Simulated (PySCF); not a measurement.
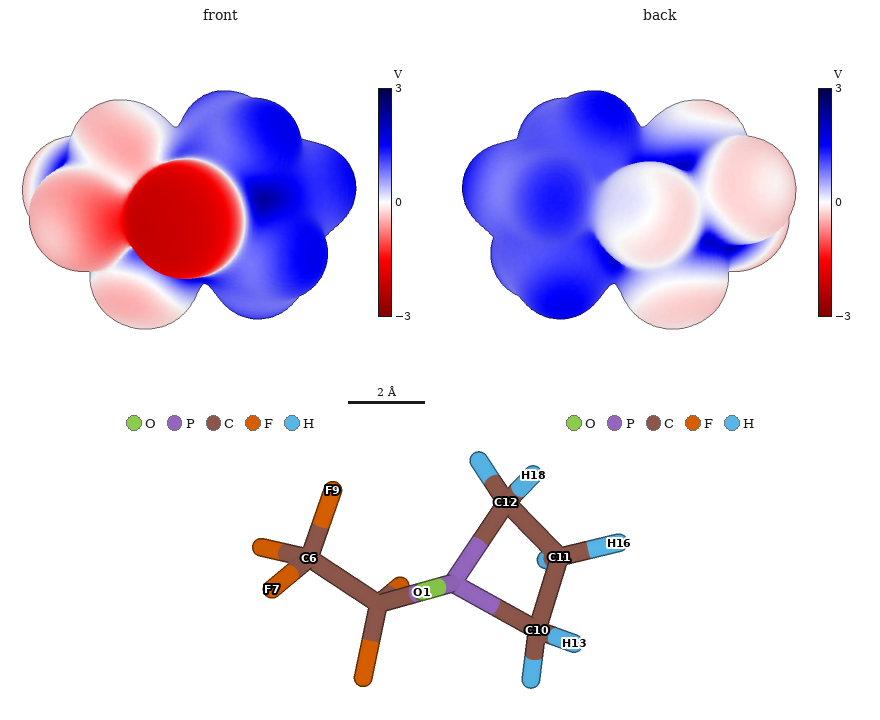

*C5H6F5OP (SMILES O=P1(C(F)(F)C(F)(F)F)CCC1). The molecular electrostatic potential painted on the density surface at 0.004 e/bohr³, seen from the front and from behind; red is negative and blue positive. The bare structure is drawn below in the same view.*

Geometry: GFN2-xTB.

Theory: PySCF, PBE0/pcSseg-1, SCF density, gas phase, non-relativistic.

Input file:

```
{"job": {"kind": "nmr", "xc": "PBE0", "basis": "pcSseg-1"}, "charge": 0, "multiplicity": 1}
O      0.695190    -0.089422    -2.179879
P      0.015147    -0.085969    -0.891486
C      1.157595    -0.737785     0.471700
F      1.347785    -2.062875     0.309027
F      0.653242    -0.568840     1.713719
C      2.479119     0.025448     0.344045
F      3.216125    -0.431770    -0.654011
F      3.222389     0.009590     1.448607
F      2.180917     1.311088     0.085967
C     -1.605985    -0.888030    -0.536577
C     -2.006723     0.329727     0.326913
C     -0.921084     1.319807    -0.151046
H     -2.180209    -0.956769    -1.460684
H     -1.622564    -1.853845    -0.037327
H     -1.891177     0.111417     1.386769
H     -3.022738     0.676371     0.151482
H     -0.458006     1.931552     0.618319
H     -1.267782     1.966622    -0.957194
```

Run with:

```sh
OMP_NUM_THREADS=1 python probes_run.py task.json out
```

Q: Describe the electrostatic potential map.

A: The most negative region (about −2.1 V, or −48 kcal/mol for a unit charge) lies over O1, the most positive (about +2.0 V, or +46 kcal/mol for a unit charge) over the C and P atoms. O1 is a likely acceptor of a hydrogen bond.

Q: What dipole moment does the calculation give?

A: Its dipole moment is 4.26 D.

Cost: the PBE0/pcSseg-1 NMR shielding run behind this (18 atoms in its input) needed 3.1 min on one thread (processor not recorded).
